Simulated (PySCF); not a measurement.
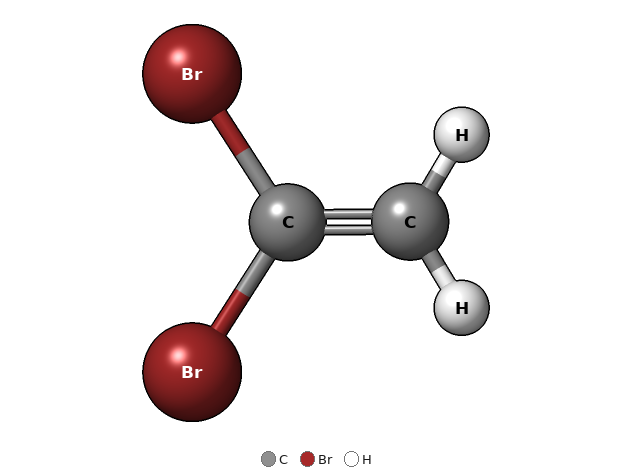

A ball-and-stick model of a molecule.

Computed geometry: GFN2-xTB optimisation. No frequency run is at hand to confirm it as a minimum.

Description:

It has 6 atoms: 2 carbon, 2 hydrogen and 2 bromine (C₂H₂Br₂). Its SMILES string is `C=C(Br)Br`. It has no ring. Among its groups: alkene, C–Br bond. This geometry has C2v symmetry. All atoms lie on one plane. Coordination: 2 C trigonal planar.

The parts below concern this one geometry. Atoms keep their numbers from picture to picture.

## Excitation

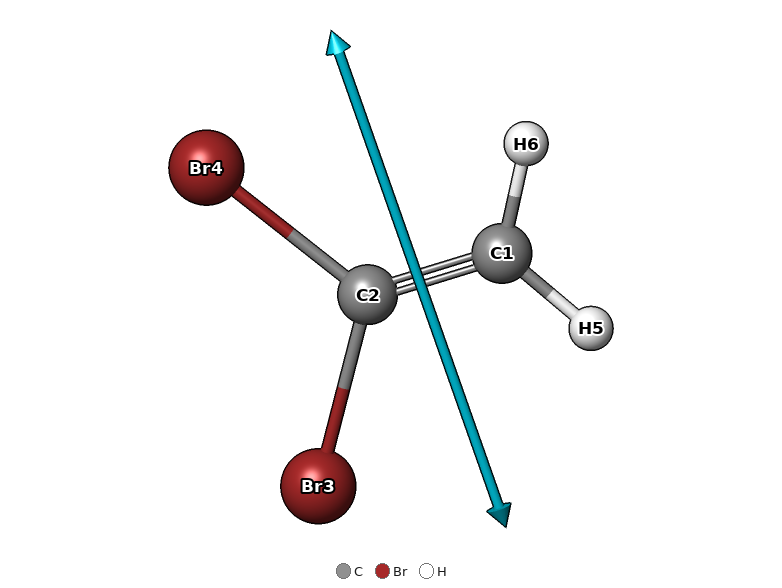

The double arrow shows the direction of the transition dipole to excited singlet state 2 (its length means nothing). No frequency run is at hand to confirm it as a minimum. Level of theory: TDDFT B3LYP/def2-SVPD, vertical, gas phase, core orbitals frozen in the response (PySCF 2.14.0).

**How is the transition polarised?**

In the molecular plane, close to the long direction Br3···Br4.

**Where does the transition lie, and how strong is it?**

5.62 eV (220 nm), oscillator strength 0.023, mainly HOMO−1 → LUMO (weight 0.97); transition dipole 1.03 D.

## Core levels

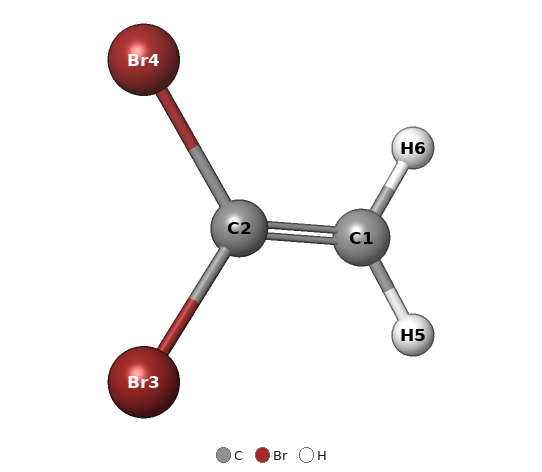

No frequency run is at hand to confirm it as a minimum. Properties computed with delta-SCF UKS SCAN, pcX-2 on the ionised atom, pcseg-1 elsewhere, spin-free X2C (PySCF 2.14.0).

Give the core-electron binding energies (to vacuum) of C1 1s, C2 1s.

```csv
atom,level,binding energy (eV)
C1,1s,290.7
C2,1s,293.0
```

## Polarisability

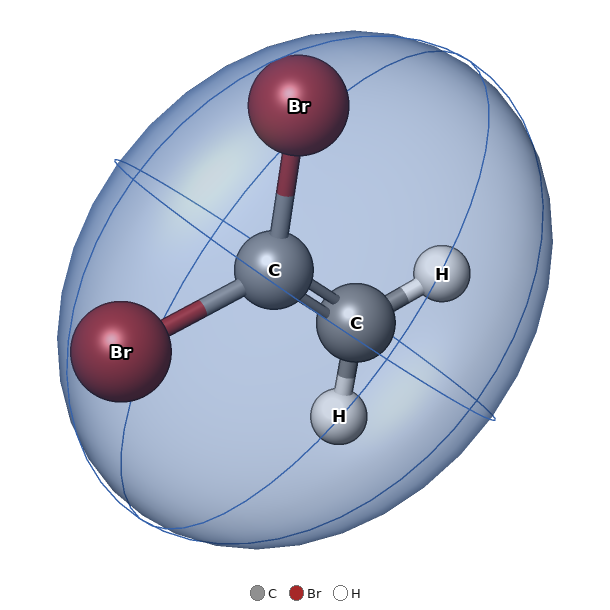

The ellipsoid shows the static dipole polarisability: its half-axes are proportional to the principal values. No frequency run is at hand to confirm it as a minimum. Level of theory: B3LYP/def2-SVPD (PySCF 2.14.0).

**Give the principal values, the mean and the anisotropy.**

Principal values 48.8, 77.0, 82.2 bohr³; mean 69.3 bohr³ (10.27 Å³); anisotropy 31.2 bohr³, so the longest axis is 1.69 times the shortest.

The geometry is semi-empirical. Around Br such bond lengths and angles can be off by a tenth of an ångström or more and by several degrees, and values that hang on the shape move with them.

Time and hardware: of two timed runs behind this (inputs of 6 atoms), the shorter needed 6.5 s of wall time and the longer 11 s, on one thread (processor not recorded). For example: TDDFT B3LYP/def2-SVPD, 11 s.
